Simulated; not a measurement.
# CrWN2: one candidate of a structure search, part 2 of 3

Where does this trial cell of CrWN2 go when cell and atoms are let free?

DFT PBE, scalar-relativistic, plane waves, PAW. The steps go on from the part before.

### Step 3. Rough relaxation on the coarse mesh

The input, input.yaml:

```yaml
crystal:
  lattice:
    - [4.10423484, 0.0, 0.0]
    - [-2.05211742, 3.55437163, 0.0]
    - [0.0, 0.0, 4.19531288]
  atoms:
    - { symbol: Cr, position: [0.0, 0.0, 0.5], spin: 3.0 }
    - { symbol: W, position: [0.0, 0.0, 0.0] }
    - { symbol: "N", position: [0.33333333, 0.66666667, 0.59519668] }
    - { symbol: "N", position: [0.66666667, 0.33333333, 0.40480332] }
basis:
  ecutwfc: 420
kpoints:
  mp_grid: { grid: [6, 6, 4] }
hamiltonian:
  xc: pbe
scf:
  occupations: { method: gaussian, width: 0.1 }
  lower_state_search: "off"
output:
  forces: true
  stress: true
  eigenvalues: true
  populations: true
magnetization:
  spin_polarized: true
relax:
  adjacent_minimum: "off"
  f_tol: 0.04
  max_steps: 70
  cell: { stress_tol: 0.4 }
```

Launch:

```bash
$ dft run input.yaml --threads 1 --pin off --max-ram 2560MiB --backend cpu --events-out ev --progress --plain --runs-dir out
```

Log:

```text
Warning: RAYON_NUM_THREADS=1 ignored (pool sized by the plan → 1); use --threads N
Engine: dft, x86_64-unknown-linux-gnu
Pseudopotentials: kind: paw
Pseudopotential: Cr, paw, valence charge 14, recommended cutoff 420 eV (normal), Cr.paw
Pseudopotential: W, paw, valence charge 14, recommended cutoff 420 eV (normal), W.paw
Pseudopotential: N, paw, valence charge 5, recommended cutoff 420 eV (normal), N.paw
Functional definition: PBE
  parameter kappa = 0.804
  parameter beta = 0.06672455060314922
  exchange = pbe_x(kappa = kappa, mu = beta*pi^2/3)
  correlation = pbe_c(beta = beta)
Crystal: 4 atoms, lattice volume = 61.201 Å³
Basis set: ecut = 420 eV, 1191 PW (Γ), exchange–correlation on 60×60×60 points (8 copies of the dense FFT grid, shifted against one another)
Bands: 25, of which v1, the nominal top of the filled ones, is band 19 counted from 1 (18 counted from 0)
Symmetry: 12 space group operations
Space group: P-3m1 (ITA 164), of the structure as read, at distance tolerance 3.9e-5 Å
Magnetic group: BNS 164.85 (UNI 1315), of the structure as read, at distance tolerance 3.9e-5 Å
k-points: 24 of 144
Non-local potential: Cr, projectors of the file, l = 0: 3, l = 1: 2, l = 2: 3, l = 3: 1
Non-local potential: W, projectors of the file, l = 0: 3, l = 1: 2, l = 2: 2, l = 3: 1
Non-local potential: N, projectors of the file, l = 0: 2, l = 1: 2, l = 2: 1
PAW form: soft (Blöchl's): semilocal exchange-correlation on the pseudo side does not see the compensation charge
PAW one-centre angular grid: Cr, 590 points (default); XC on 64 Gauss nodes
PAW one-centre angular grid: W, 590 points (default); XC on 64 Gauss nodes
PAW one-centre angular grid: N, 110 points (default); XC on 64 Gauss nodes
Initial density: superposition of atomic densities (chi_scale 0.1, normalization cell, long waves kept (reshape's long-wave potential 0.01 eV rms))
Starting moments: Σ|m| = 3 μB on 1 of 4 sites
Initial wavefunctions: pseudopotential atomic-orbital guess
Functional: x = pbe(κ = 0.804, μ = 0.2195149727645171), c = pbe(β = 0.06672455060314922)
SCF iter   1: F=—  HF=-14522.249391 eV  |F-HF|=—  |Δ(HF+E_count)|=         —  Δρ=1.42e-1 (↑6.45e-2 ↓1.42e-1)  dr2=3.61e1  dr2_m=1.47e0  M=0.808 μB ∫|m|=1.775 μB  β_m=0.30  ethr=3.10e-3  ⟨swp⟩=5.3  Hψ=4762  notcnv=0
preconditioner: auto → Kerker (q_TF=auto, 2.520 Å⁻¹)  [metal: Δε(μ)=0.046 eV  Ē_g=6.205 eV  σ=0.100 eV  W_gap=0.25  n_scr=20 (ndim 8)  ℏωp=22.3 eV  f_vac=0.000  D(μ)=1.98/eV (n_scr^D=20)]
spin=Collinear: Kerker preconditioning applied to the charge; magnetization (m = ρ↑ − ρ↓) channel mixes plain (no charge-response kernel on spin).
SCF iter   2: F=—  HF=-14521.432030 eV  |F-HF|=—  |Δ(HF+E_count)|=   8.17e-1  Δρ=1.51e-1 (↑1.51e-1 ↓5.12e-2)  dr2=2.05e1  dr2_m=2.46e0  M=0.447 μB ∫|m|=1.581 μB  β_m=0.30  ethr=3.10e-3  ⟨swp⟩=3.1  Hψ=2852  notcnv=0  defer=49
SCF iter   3: F=—  HF=-14519.702087 eV  |F-HF|=—  |Δ(HF+E_count)|=    1.73e0  Δρ=4.36e-2 (↑4.36e-2 ↓3.75e-2)  dr2=1.44e0  dr2_m=6.29e-1  M=1.053 μB ∫|m|=2.388 μB  β_m=0.30  ethr=3.10e-3  ⟨swp⟩=2.4  Hψ=2779  notcnv=0  defer=53
SCF iter   4: F=—  HF=-14519.451510 eV  |F-HF|=—  |Δ(HF+E_count)|=   2.51e-1  Δρ=4.28e-2 (↑1.70e-2 ↓4.28e-2)  dr2=1.11e0  dr2_m=3.81e-1  M=0.955 μB ∫|m|=2.698 μB  β_m=0.30  ethr=3.10e-3  ⟨swp⟩=2.3  Hψ=2354  notcnv=0  defer=52
SCF iter   5: F=—  HF=-14519.387395 eV  |F-HF|=—  |Δ(HF+E_count)|=   6.41e-2  Δρ=2.98e-2 (↑2.98e-2 ↓2.79e-2)  dr2=6.92e-2  dr2_m=4.48e-1  M=0.843 μB ∫|m|=2.713 μB  β_m=0.30  ethr=2.93e-3  ⟨swp⟩=2.2  Hψ=1825  notcnv=0  defer=40
SCF iter   6: F=—  HF=-14519.460471 eV  |F-HF|=—  |Δ(HF+E_count)|=   7.31e-2  Δρ=2.43e-2 (↑2.43e-2 ↓2.25e-2)  dr2=9.04e-2  dr2_m=2.92e-1  M=0.793 μB ∫|m|=2.605 μB  β_m=0.30  ethr=1.82e-4  ⟨swp⟩=2.0  Hψ=2375  notcnv=0  defer=40
Mixer restart at iter 6: flushing history
spin-set hold released at iteration 6 (the charge has settled, or the pull on large starting moments outlasts its swing): the magnetisation degrees of freedom join the quasi-Newton model from the next iteration; the mixer history was flushed
SCF iter   7: F=—  HF=-14519.497276 eV  |F-HF|=—  |Δ(HF+E_count)|=   3.68e-2  Δρ=1.90e-2 (↑1.80e-2 ↓1.90e-2)  dr2=1.84e-2  dr2_m=1.88e-1  M=0.715 μB ∫|m|=2.564 μB  β_m=0.65  ethr=1.82e-4  ⟨swp⟩=1.9  Hψ=1500  notcnv=0  defer=40
SCF iter   8: F=—  HF=-14519.611971 eV  |F-HF|=—  |Δ(HF+E_count)|=   1.15e-1  Δρ=2.24e-2 (↑2.24e-2 ↓9.36e-3)  dr2=5.18e-1  dr2_m=8.34e-2  M=0.524 μB ∫|m|=2.307 μB  β_m=0.70  ethr=4.84e-5  ⟨swp⟩=2.4  Hψ=2067  notcnv=0  defer=39
SCF iter   9: F=—  HF=-14519.673272 eV  |F-HF|=—  |Δ(HF+E_count)|=   6.13e-2  Δρ=2.39e-2 (↑1.49e-2 ↓2.39e-2)  dr2=1.22e0  dr2_m=1.64e-2  M=0.235 μB ∫|m|=2.121 μB  β_m=0.47  ethr=4.84e-5  ⟨swp⟩=2.3  Hψ=2734  notcnv=0  defer=40
SCF iter  10: F=—  HF=-14519.614020 eV  |F-HF|=—  |Δ(HF+E_count)|=   5.93e-2  Δρ=8.52e-3 (↑8.52e-3 ↓3.78e-3)  dr2=3.07e-2  dr2_m=1.76e-2  M=0.188 μB ∫|m|=2.059 μB  β_m=0.28  ethr=4.84e-5  ⟨swp⟩=2.4  Hψ=2389  notcnv=0  defer=40
SCF iter  11: F=—  HF=-14519.625328 eV  |F-HF|=—  |Δ(HF+E_count)|=   1.13e-2  Δρ=4.70e-3 (↑4.70e-3 ↓3.35e-3)  dr2=6.14e-3  dr2_m=7.94e-3  M=0.025 μB ∫|m|=1.834 μB  β_m=0.74  ethr=4.84e-5  ⟨swp⟩=2.0  Hψ=1728  notcnv=0  defer=40
SCF iter  12: F=—  HF=-14519.640680 eV  |F-HF|=—  |Δ(HF+E_count)|=   1.54e-2  Δρ=5.51e-3 (↑5.51e-3 ↓1.69e-3)  dr2=1.47e-2  dr2_m=6.27e-3  M=-0.157 μB ∫|m|=1.453 μB  β_m=0.28  ethr=1.62e-5  ⟨swp⟩=2.1  Hψ=1950  notcnv=0  defer=40
SCF iter  13: F=—  HF=-14519.648031 eV  |F-HF|=—  |Δ(HF+E_count)|=   7.35e-3  Δρ=2.82e-3 (↑1.80e-3 ↓2.82e-3)  dr2=3.61e-3  dr2_m=2.06e-3  M=-0.213 μB ∫|m|=1.221 μB  β_m=0.67  ethr=1.62e-5  ⟨swp⟩=2.1  Hψ=2295  notcnv=0  defer=38
SCF iter  14: F=—  HF=-14519.652446 eV  |F-HF|=—  |Δ(HF+E_count)|=   4.41e-3  Δρ=2.90e-3 (↑2.90e-3 ↓1.49e-3)  dr2=8.08e-3  dr2_m=1.55e-3  M=-0.256 μB ∫|m|=0.981 μB  β_m=0.83  ethr=9.50e-6  ⟨swp⟩=2.3  Hψ=2018  notcnv=0  defer=33
SCF iter  15: F=—  HF=-14519.654398 eV  |F-HF|=—  |Δ(HF+E_count)|=   1.95e-3  Δρ=1.72e-3 (↑1.72e-3 ↓1.02e-3)  dr2=1.01e-3  dr2_m=8.27e-4  M=-0.200 μB ∫|m|=0.901 μB  β_m=0.76  ethr=9.50e-6  ⟨swp⟩=2.1  Hψ=2059  notcnv=0  defer=32
SCF iter  16: F=—  HF=-14519.655420 eV  |F-HF|=—  |Δ(HF+E_count)|=   1.02e-3  Δρ=1.34e-3 (↑7.56e-4 ↓1.34e-3)  dr2=5.23e-4  dr2_m=5.53e-4  M=-0.188 μB ∫|m|=0.805 μB  β_m=0.88  ethr=2.66e-6  ⟨swp⟩=2.3  Hψ=1867  notcnv=0  defer=32
SCF iter  17: F=—  HF=-14519.656601 eV  |F-HF|=—  |Δ(HF+E_count)|=   1.18e-3  Δρ=1.22e-3 (↑4.33e-4 ↓1.22e-3)  dr2=1.65e-3  dr2_m=2.50e-4  M=-0.185 μB ∫|m|=0.680 μB  β_m=0.94  ethr=1.38e-6  ⟨swp⟩=2.1  Hψ=1923  notcnv=0  defer=32
SCF iter  18: F=—  HF=-14519.656933 eV  |F-HF|=—  |Δ(HF+E_count)|=   3.31e-4  Δρ=9.03e-4 (↑9.03e-4 ↓6.80e-4)  dr2=9.59e-4  dr2_m=2.12e-4  M=-0.170 μB ∫|m|=0.634 μB  β_m=0.97  ethr=1.38e-6  ⟨swp⟩=2.0  Hψ=1762  notcnv=0  defer=32
SCF iter  19: F=—  HF=-14519.657639 eV  |F-HF|=—  |Δ(HF+E_count)|=   7.07e-4  Δρ=8.74e-4 (↑8.74e-4 ↓3.80e-4)  dr2=6.55e-4  dr2_m=1.13e-4  M=-0.142 μB ∫|m|=0.511 μB  β_m=0.98  ethr=1.38e-6  ⟨swp⟩=2.0  Hψ=1945  notcnv=0  defer=31
SCF iter  20: F=—  HF=-14519.658022 eV  |F-HF|=—  |Δ(HF+E_count)|=   3.82e-4  Δρ=2.94e-4 (↑2.71e-4 ↓2.94e-4)  dr2=5.52e-5  dr2_m=2.85e-5  M=-0.120 μB ∫|m|=0.399 μB  β_m=0.90  ethr=1.38e-6  ⟨swp⟩=2.3  Hψ=1919  notcnv=0  defer=31
SCF iter  21: F=—  HF=-14519.657821 eV  |F-HF|=—  |Δ(HF+E_count)|=   2.00e-4  Δρ=2.95e-4 (↑2.95e-4 ↓7.78e-5)  dr2=4.37e-5  dr2_m=1.74e-5  M=-0.103 μB ∫|m|=0.335 μB  β_m=0.95  ethr=1.45e-7  ⟨swp⟩=2.1  Hψ=2141  notcnv=0  defer=36
SCF iter  22: F=—  HF=-14519.657911 eV  |F-HF|=—  |Δ(HF+E_count)|=   8.93e-5  Δρ=1.21e-4 (↑1.21e-4 ↓6.94e-5)  dr2=5.70e-6  dr2_m=4.62e-6  M=-0.087 μB ∫|m|=0.261 μB  β_m=0.97  ethr=1.15e-7  ⟨swp⟩=2.3  Hψ=2135  notcnv=0  defer=37
SCF iter  23: F=—  HF=-14519.657939 eV  |F-HF|=—  |Δ(HF+E_count)|=   2.82e-5  Δρ=6.23e-5 (↑6.23e-5 ↓5.94e-5)  dr2=3.05e-6  dr2_m=1.47e-6  M=-0.076 μB ∫|m|=0.217 μB  β_m=0.99  ethr=1.50e-8  ⟨swp⟩=2.9  Hψ=2283  notcnv=0  defer=37
SCF iter  24: F=—  HF=-14519.657948 eV  |F-HF|=—  |Δ(HF+E_count)|=   9.12e-6  Δρ=4.02e-5 (↑2.73e-5 ↓4.02e-5)  dr2=1.33e-6  dr2_m=4.52e-7  M=-0.068 μB ∫|m|=0.192 μB  β_m=0.99  ethr=8.02e-9  ⟨swp⟩=2.6  Hψ=2164  notcnv=0  defer=37
SCF iter  25: F=—  HF=-14519.657950 eV  |F-HF|=—  |Δ(HF+E_count)|=   2.02e-6  Δρ=4.53e-5 (↑4.53e-5 ↓2.63e-5)  dr2=3.10e-6  dr2_m=1.91e-7  M=-0.064 μB ∫|m|=0.183 μB  β_m=0.91  ethr=3.50e-9  ⟨swp⟩=2.1  Hψ=2123  notcnv=0  defer=37
SCF iter  26: F=—  HF=-14519.657951 eV  |F-HF|=—  |Δ(HF+E_count)|=   9.30e-7  Δρ=2.56e-5 (↑2.56e-5 ↓2.12e-5)  dr2=1.35e-6  dr2_m=1.07e-7  M=-0.062 μB ∫|m|=0.176 μB  β_m=0.79  ethr=3.50e-9  ⟨swp⟩=2.0  Hψ=2054  notcnv=0  defer=37
iter 27 did not close the SCF: its close was put off for a magnetic moment that had not settled (scf_convergence_deferred on its scf_iter line)
SCF iter  27: F=-14519.657952 eV  HF=-14519.657952 eV  |F-HF|=2.67e-8  |Δ(HF+E_count)|=   5.98e-7  Δρ=1.17e-5 (↑1.06e-5 ↓1.17e-5)  dr2=2.04e-8  dr2_m=6.63e-8  M=-0.060 μB ∫|m|=0.170 μB  β_m=0.90  ethr=2.63e-10  ⟨swp⟩=6.5  Hψ=5641  notcnv=0
iter 28 did not close the SCF: its close was put off for a magnetic moment that had not settled (scf_convergence_deferred on its scf_iter line)
SCF iter  28: F=-14519.657952 eV  HF=-14519.657952 eV  |F-HF|=7.93e-8  |Δ(HF+E_count)|=   6.12e-7  Δρ=9.23e-6 (↑5.37e-6 ↓9.23e-6)  dr2=8.81e-8  dr2_m=1.49e-8  M=-0.057 μB ∫|m|=0.160 μB  β_m=0.95  ethr=5.37e-11  ⟨swp⟩=2.7  Hψ=5614  notcnv=0
iter 29 did not close the SCF: its close was put off for a magnetic moment that had not settled (scf_convergence_deferred on its scf_iter line)
SCF iter  29: F=-14519.657952 eV  HF=-14519.657952 eV  |F-HF|=4.99e-8  |Δ(HF+E_count)|=   1.32e-7  Δρ=5.14e-6 (↑5.14e-6 ↓3.65e-6)  dr2=5.35e-8  dr2_m=1.09e-9  M=-0.055 μB ∫|m|=0.154 μB  β_m=0.90  ethr=5.37e-11  ⟨swp⟩=2.6  Hψ=5164  notcnv=0
iter 30 did not close the SCF: its close was put off for a magnetic moment that had not settled (scf_convergence_deferred on its scf_iter line)
SCF iter  30: F=-14519.657952 eV  HF=-14519.657952 eV  |F-HF|=2.27e-8  |Δ(HF+E_count)|=   2.50e-9  Δρ=3.13e-6 (↑3.13e-6 ↓2.46e-6)  dr2=2.37e-8  dr2_m=3.33e-10  M=-0.054 μB ∫|m|=0.153 μB  β_m=0.95  ethr=5.37e-11  ⟨swp⟩=2.0  Hψ=3652  notcnv=0
iter 31 did not close the SCF: its close was put off for a magnetic moment that had not settled (scf_convergence_deferred on its scf_iter line)
SCF iter  31: F=-14519.657952 eV  HF=-14519.657952 eV  |F-HF|=1.27e-9  |Δ(HF+E_count)|=  7.02e-10  Δρ=8.52e-7 (↑8.52e-7 ↓6.38e-7)  dr2=1.35e-9  dr2_m=7.67e-11  M=-0.054 μB ∫|m|=0.152 μB  β_m=0.97  ethr=5.37e-11  ⟨swp⟩=2.0  Hψ=3629  notcnv=0
SCF iter  32: F=-14519.657952 eV  HF=-14519.657952 eV  |F-HF|=6.73e-11  |Δ(HF+E_count)|=  3.64e-11  Δρ=2.53e-7 (↑2.15e-7 ↓2.53e-7)  dr2=8.77e-11  dr2_m=1.26e-11  M=-0.054 μB ∫|m|=0.152 μB  ethr=3.55e-12  ⟨swp⟩=1.0  Hψ=2916  notcnv=0
SCF 1 converged in 32 iterations: F = -14519.657952 eV  dr2 = 8.77e-11
relax step   1: F+E_penalty+E_count = -14519.65795234 eV  Δ(F+E_penalty+E_count) = +0.000e0 eV  max|allowed force component| = 1.956e0 eV/Å  Δτ_max = 0.0000 Å  P = -22.294 GPa  Ω = 61.201 Å³  (32 SCF iters, dr2 threshold 1.00e-7 eV, accepted)
[... from here on, the SCF cycles and remarks between the steps are left out, and one step in 2 is shown ...]
relax step   2: F+E_penalty+E_count = -14521.87116299 eV  Δ(F+E_penalty+E_count) = -2.213e0 eV  max|allowed force component| = 2.595e0 eV/Å  Δτ_max = 0.1145 Å  P = -23.257 GPa  Ω = 56.145 Å³  energy of the carried Pulay correction = +1.025e-2 eV  (24 SCF iters, dr2 threshold 4.00e-7 eV, accepted)
relax step   4: F+E_penalty+E_count = -14526.87951931 eV  Δ(F+E_penalty+E_count) = -2.516e0 eV  max|allowed force component| = 2.688e0 eV/Å  Δτ_max = 0.1283 Å  P = -23.165 GPa  Ω = 47.036 Å³  energy of the carried Pulay correction = +3.114e-2 eV  (13 SCF iters, dr2 threshold 4.00e-7 eV, accepted)
relax step   6: F+E_penalty+E_count = -14530.39307431 eV  Δ(F+E_penalty+E_count) = -1.417e0 eV  max|allowed force component| = 5.041e-2 eV/Å  Δτ_max = 0.1021 Å  P = +3.802 GPa  Ω = 39.667 Å³  energy of the carried Pulay correction = +5.080e-2 eV  (10 SCF iters, dr2 threshold 4.00e-7 eV, accepted)
relax step   8: F+E_penalty+E_count = -14531.48065823 eV  Δ(F+E_penalty+E_count) = -4.496e-1 eV  max|allowed force component| = 2.231e-1 eV/Å  Δτ_max = 0.0360 Å  P = +2.426 GPa  Ω = 37.698 Å³  energy of the carried Pulay correction = +5.655e-2 eV  (13 SCF iters, dr2 threshold 4.00e-7 eV, accepted)
relax step  10: F+E_penalty+E_count = -14531.68579889 eV  Δ(F+E_penalty+E_count) = -6.737e-4 eV  max|allowed force component| = 6.270e-3 eV/Å  Δτ_max = 0.0010 Å  P = -1.610 GPa  Ω = 36.980 Å³  energy of the carried Pulay correction = +5.870e-2 eV  (8 SCF iters, dr2 threshold 4.00e-7 eV, accepted)
relax step  12: F+E_penalty+E_count = -14531.85709213 eV  Δ(F+E_penalty+E_count) = -1.700e-1 eV  max|allowed force component| = 1.942e-3 eV/Å  Δτ_max = 0.0000 Å  P = +4.360 GPa  Ω = 36.796 Å³  stress off target by 1.25e1 GPa  SCF on the basis re-selected at this cell (its energy is not comparable with the rows above)  (10 SCF iters)
relax step  14: F+E_penalty+E_count = -14531.88163380 eV  Δ(F+E_penalty+E_count) = -3.454e-4 eV  max|allowed force component| = 6.035e-3 eV/Å  Δτ_max = 0.0018 Å  P = -0.127 GPa  Ω = 37.126 Å³  energy of the carried Pulay correction = -1.214e-3 eV  (8 SCF iters, dr2 threshold 4.00e-7 eV, accepted)
relax step  15: F+E_penalty+E_count = -14531.88267887 eV  Δ(F+E_penalty+E_count) = -1.045e-3 eV  max|allowed force component| = 6.445e-3 eV/Å  Δτ_max = 0.0000 Å  P = -0.078 GPa  Ω = 37.126 Å³  stress off target by 9.70e-2 GPa  SCF on the basis re-selected at this cell (its energy is not comparable with the rows above)  (5 SCF iters)
[... 1 line left out ...]
SCF converged after 5 iterations
Magnetization: 0.9174 μB (19.4587 up, 18.5413 down)
Absolute magnetization: 0.9438 μB (∫|ρ↑−ρ↓|, with the PAW one-centre terms)
Spin contamination: 0.0257 ħ² per cell (⟨S²⟩ above its minimum at these occupations)
Per-site moments (μB) at R_I (Å): [(0.7542165958443516, 0.8478727425173035), (0.012399459817898742, 0.898227600467086), (0.008042554532635061, 0.8478727425173037), (0.008042554532635107, 0.8478727425173035)]
Free energy (F): -14531.882679 eV
Harris-Foulkes:  -14531.882679 eV  (|F-HF|=1.67e-9)
Internal energy: -14531.874951 eV  (E = F + TS)
E sigma→0 (E₀):  -14531.878815 eV
Entropy (-TS):   -0.007728 eV (-1.932 meV/atom)
Fermi energy:    20.448111 eV
--- Per-component energies (eV) ---
  E_band       = -162.701942
  E_kinetic    = 1059.605930
  E_local      = -2079.031026  (includes V_loc(G=0)·N_el)
  E_nonlocal   = 169.772293
  E_hartree    = 830.399205
  E_xc         = -528.451998
  E_vxc        = -572.183355  (∫ρ·V_xc dr)
  E_paw        = -10011.600521  (= ΣΔE_a)
  E_vpaw       = -401.664583  (= ΣTr[D̂ρ^β])
  E_aug_tail   = 0.000401  (compensation charges beyond the density's cutoff)
  E_ewald      = -3972.569236
  E_smearing   = -0.007728  (= −TS)
  E_closure    = 0.000000  (closes the sum)
  Σ components = -14531.882679   (vs F -14531.882679, Δ=0.00e0)
--- Forces (eV/Å), atoms counted from 1 ---
  atom   1  Cr     0.00000000     0.00000000     0.00000000
  atom   2  W      0.00000000    -0.00000000     0.00000000
  atom   3  N      0.00000000     0.00000000     0.00644487
  atom   4  N      0.00000000    -0.00000000    -0.00644487
  max |Σ_I F_I| component: 3.70e-17 eV/Å
--- Stress (GPa, compression-positive) ---
       -0.068307       0.000000       0.000000
        0.000000      -0.068307      -0.000000
        0.000000      -0.000000      -0.097018
  P = ⅓ Tr σ = -0.0779 GPa (-0.779 kbar)
--- Band table (eV; the first three rows and the last of 48) ---
[... 4 lines left out ...]
--- Relaxed structure (13 steps of the walk, 13 accepted, 2 SCFs on fresh bases) ---
  F+E_penalty+E_count = -14531.88267887 eV   max|allowed force component| = 6.445e-3 eV/Å   (the final SCF, on the basis selected at the relaxed cell)
  cell:  # Å, volume = 37.1264 Å³
    - [2.810202136041707, -6.15110013008925e-33, -3.2438779909950392e-18]
    - [-1.4051010680208535, 2.433706439581411, 1.6219389954975052e-18]
    - [-3.315863652055559e-18, -6.697661554343413e-33, 5.4284618321629665]
  atoms:
    - { symbol: Cr, position: [2.8888949165808538e-34, 2.86375250979136e-34, 0.5] }
    - { symbol: W, position: [-2.5585002658456053e-34, 1.1507219372923648e-34, 0.0] }
    - { symbol: N, position: [0.3333333333333333, 0.6666666666666666, 0.732464865968826] }
    - { symbol: N, position: [0.6666666666666666, 0.3333333333333333, 0.2675351340311741] }
--- Löwdin populations: 4 sites ---
  site symbol       q [e]    m [muB]
     0     Cr     13.2867     0.8696
     1      W     13.1914     0.0241
     2      N      5.6855     0.0098
     3      N      5.6855     0.0098
  spilling = 0.003971 (of n_electrons = 38.000000)
```

Wall time 2.4 min (1 thread of Intel Xeon at 2.50GHz (Skylake/Cascade Lake), shared host); peak memory 0.42 GiB.

Step by step:

```
step  E - E(step 1) (eV/cell)  largest force component (eV/Å)  pressure (GPa)  volume (Å³)
   1                   0.0000                          1.9560          -22.29        61.20
   2                  -2.2132                          2.5948          -23.26        56.14
   3                  -4.7061                          2.9757          -24.43        51.51
   4                  -7.2216                          2.6878          -23.17        47.04
   5                  -9.3185                          1.6595          -10.67        42.49
   6                 -10.7351                          0.0504            3.80        39.67
   7                 -11.3731                          0.3695            0.62        39.32
   8                 -11.8227                          0.2231            2.43        37.70
   9                 -12.0272                          0.0404            2.24        36.66
  10                 -12.0278                          0.0063           -1.61        36.98
  11                 -12.0291                          0.0070            0.15        36.80
  12                 -12.1991                          0.0019            4.36        36.80
  13                 -12.2233                          0.0372            0.67        37.07
  14                 -12.2237                          0.0060           -0.13        37.13
  15                 -12.2247                          0.0064           -0.08        37.13
```

Step 1 is the start. Steps 12, 15 each repeat the geometry before them on a plane-wave basis chosen anew, so the energy can jump there without any move.

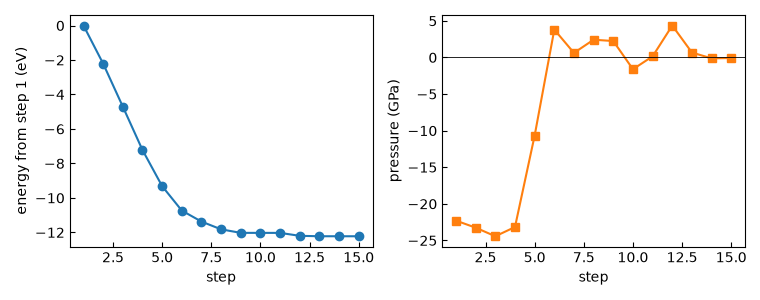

Energy and pressure along the relaxation.

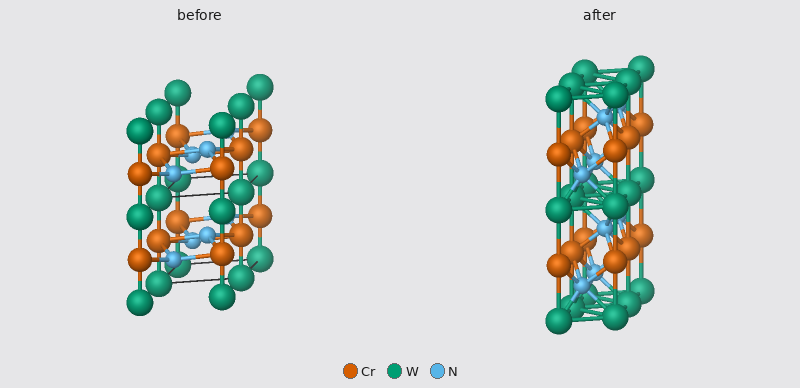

Before and after, at one scale.

|  | before | after | change |
| --- | --- | --- | --- |
| a (Å) | 4.104 | 2.810 | -31.5 % |
| b (Å) | 4.104 | 2.810 | -31.5 % |
| c (Å) | 4.195 | 5.428 | +29.4 % |
| volume (Å³/atom) | 15.30 | 9.28 | -39.3 % |
| shortest distance (Å) | 2.098 | 2.055 | -2.0 % |
| space group (0.01 Å) | P-3m1 | P-3m1 | same |

Forces and stress were held to the start's 12 operations: a distortion of lower symmetry was not tested.

By site:

```tsv
atom	moment in the atom's sphere (μB)	Löwdin electrons
Cr1	0.75	13.29
W2	0.01	13.19
N3	0.01	5.69
N4	0.01	5.69
```

The Löwdin counts miss 0.15 of the 38 electrons, which the atomic orbitals do not span, so they are no charges.

(Part 2 of 3 ends here.)
